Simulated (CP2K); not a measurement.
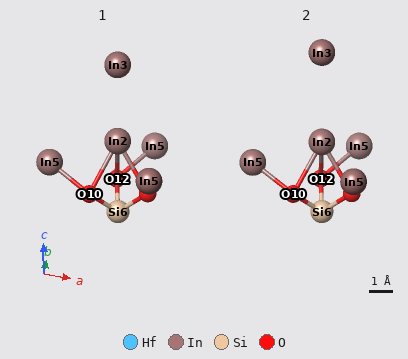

Two geometries of solid HfIn4SiO6 (a generated structure, set up in P312), drawn at one scale. One is the start of a relaxation, the other its converged end. The picture is a ball-and-stick view of the atoms within 4.2 Å of the atom that moves most (axes of the cell of the calculation), seen from a free direction.

The calculation used CP2K 2026.2, Kohn-Sham DFT of a periodic cell, PBE with D4, GTH-PBE with UZH-DZVP basis. Settings: k-point mesh 5 × 5 × 2; occupations fermi-dirac; smearing width 0.05 eV; target pressure 0 GPa; optimiser BFGS; no spin polarisation.

Q: Which of the two is the end point?

A: Structure 1 is the relaxed one. The run lets cell and atoms move. The largest moves relative to the cell, 0.20 Å, are those of In atoms. Largest moves by element: In 0.20 Å, O 0.06 Å, Si 0.01 Å. Hf stays in place. The drawn cell changes as follows: a = b 5.277 → 5.203 Å (−1.4 %), c 10.559 → 10.017 Å (−5.1 %), γ 120.0° → 119.8°; the volume changes by −7.6 %. Near-neighbour distances that change, for instance: In–O 2.621 → 2.657 Å, In–O 2.325 → 2.293 Å, In–O 2.621 → 2.633 Å, O–Si 1.829 → 1.824 Å. Within 0.06 Å the space group is P312 at the start and P312 at the end; at a tighter tolerance small leftover displacements or strains of the cell lower it. The energy falls by 6.2 meV per atom in 36 geometry steps. Largest force component: 0.3 eV/Å at the start, 0.023 eV/Å at the end. At step 24 the optimiser overshot: the energy rose above the start, and later steps came back.

Time and hardware: the PBE+D4 cell relaxation behind this (12 atoms in its input) needed 28 min (wall time) on 6 MPI ranks of Intel Xeon Platinum 8259CL (Skylake/Cascade Lake). The command was `OMP_NUM_THREADS=1 mpirun -n 6 cp2k.psmp -i hfin4sio6_vcrelax.inp -o hfin4sio6_vcrelax.out`. The host was shared with other jobs.
